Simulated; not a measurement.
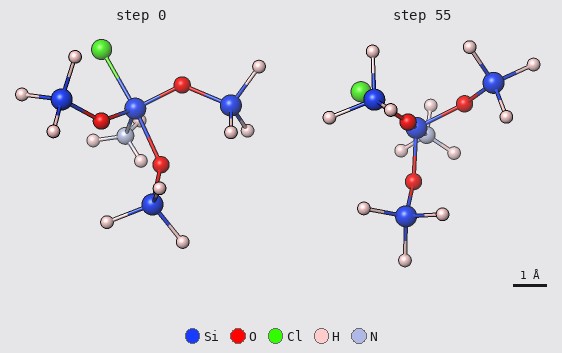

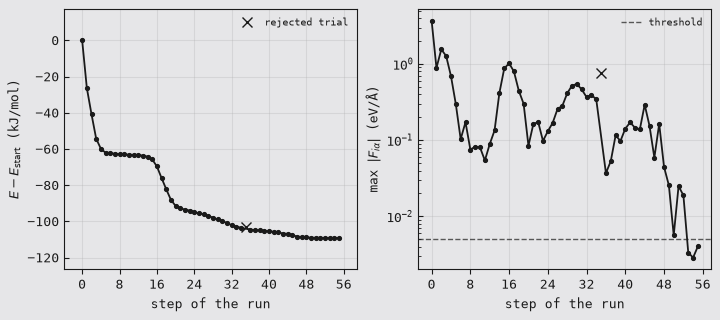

First and last geometry of a relaxation of Si4NH12O3Cl (started from a transition state, displaced along its imaginary mode), with the history of the run. Style: ball-and-stick. Shown at a tilt.

Level of theory: RKS PBE0-D4/def2-TZVP. Set-up: force threshold 0.005 eV/Å; at most 200 steps.

**Read the history and describe the run.**

It converged. The atom that moves furthest after the best rigid fit is an H atom (2.91 Å). Largest moves by element: H 2.91 Å, Cl 1.46 Å, O 1.09 Å, Si 1.06 Å, N 0.85 Å. Among the contacts that change: O–Si 1.894 → 1.648 Å, N–Si 1.878 → 2.053 Å, Cl–Si 2.176 → 2.109 Å, O–Si 1.617 → 1.682 Å. Bond angles that change, for instance: O–Si–N 115.9° → 179.9°, O–Si–Cl 166.7° → 118.2°, O–Si–N 114.8° → 82.9°. Among other motions, groups turn about O–Si by about 90°. After 54 accepted moves (55 points after the start) the energy has fallen by 109.1 kJ/mol. The largest force component goes from 3.7 to 0.0041 eV/Å. The line search rejected the trial step at point 35 of the run, counted from 0.

Timing: the PBE0-D4/def2-TZVP run behind this (21 atoms in its input) took 2.5 min (wall time) on one NVIDIA H100 GPU, with 4 threads of AMD EPYC 7R13. The command was `dft run in.yaml --threads 4 --pin off --events-out ev --progress --plain --max-ram 46080MiB --backend cuda --devices 0, --max-vram 37GiB`. The host and GPU were shared with other jobs. The program was a development build.
